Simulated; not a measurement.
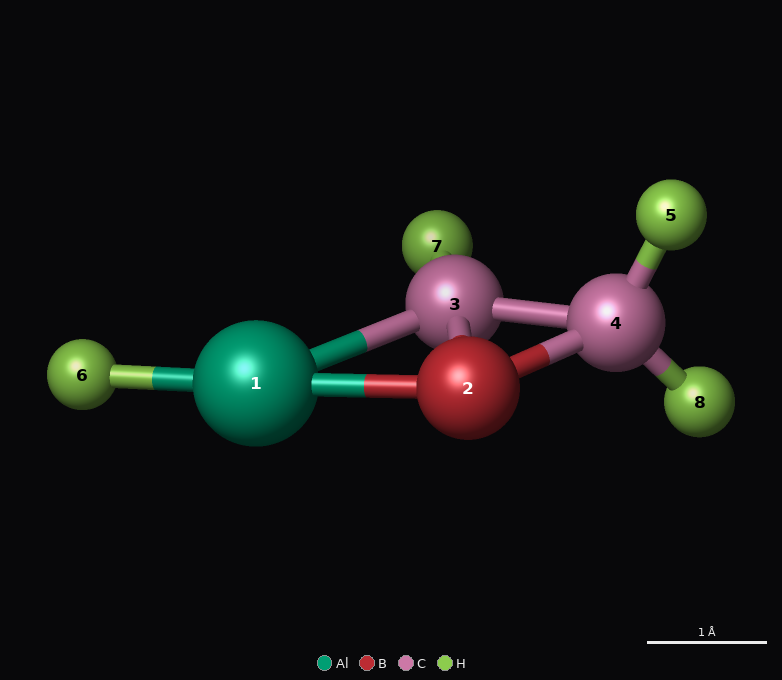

The atoms are numbered. Computed geometry: PBE0-D4/def2-TZVP optimisation. No frequency run is at hand to confirm it as a minimum.

Give the bond lengths.

```csv
bond,length (Å)
Al1–B2,1.884
Al1–C3,1.969
Al1–H6,1.566
B2–C3,1.524
B2–C4,1.524
C3–C4,1.529
C3–H7,1.082
C4–H5,1.089
C4–H8,1.089
```

Cost: the PBE0-D4/def2-TZVP run behind this (8 atoms in its input) took 27 s (wall time) on 2 threads of Arm Neoverse V2. The host was shared, and the program was a development build.
